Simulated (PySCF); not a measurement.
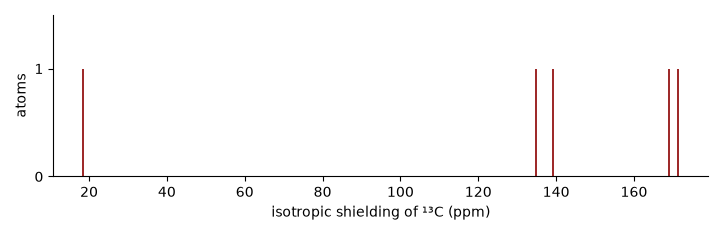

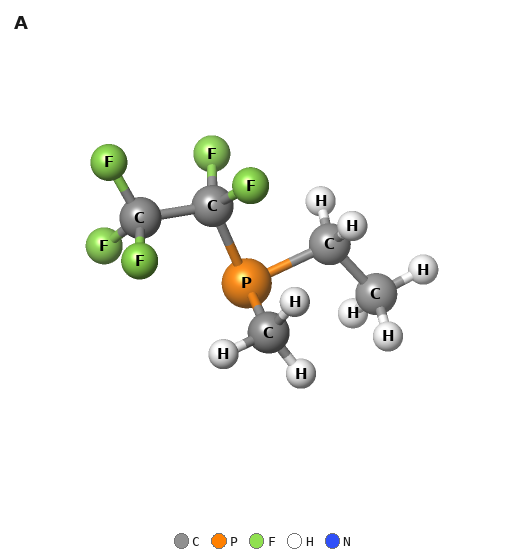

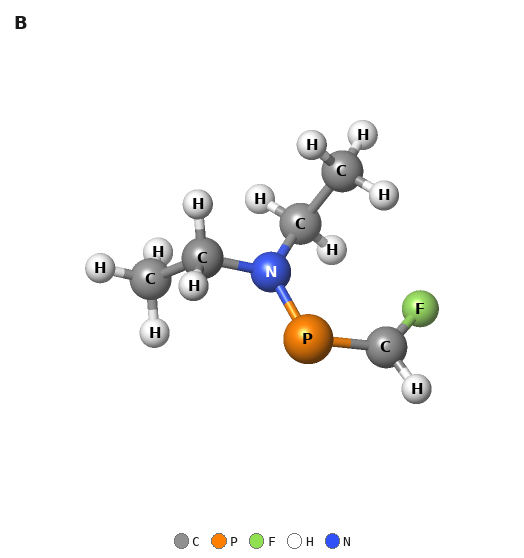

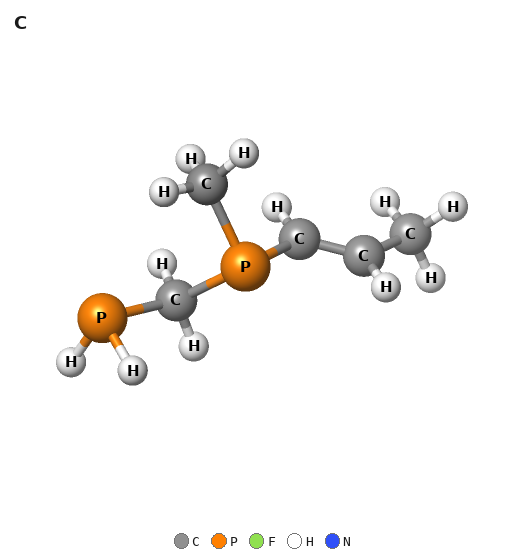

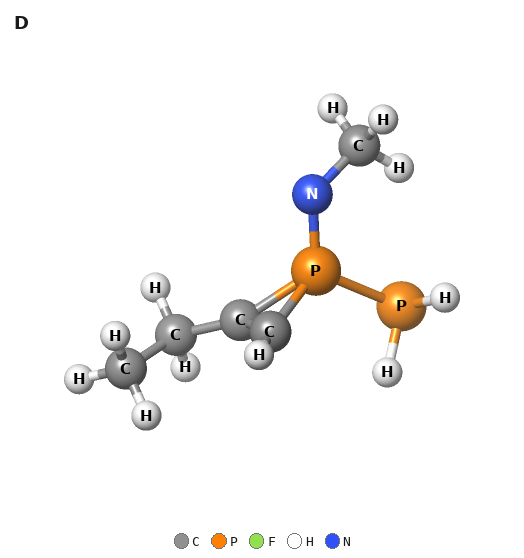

The sticks are computed shieldings of one of the molecules, for one fixed geometry (GFN2-xTB) with near-equal lines merged to their mean. Low shielding means a high chemical shift. Method: GIAO PBE0/pcSseg-1 NMR shielding, non-relativistic, gas phase (PySCF 2.14.0).

Question: Match the spectrum to a structure.

Answer: B, `CCN(CC)/P=C\F`. Its 5 C atoms give lines at 18.4, 135.0, 139.1, 169.1, 171.4 ppm.

The geometry is semi-empirical. Around P such bond lengths and angles can be off by a tenth of an ångström or more and by several degrees, and values that hang on the shape move with them.

Cost: 4 timed runs behind this (PBE0/pcSseg-1 NMR shielding; inputs of 19 atoms) needed 78 s to 2 min of wall time each, on one thread (processor not recorded).
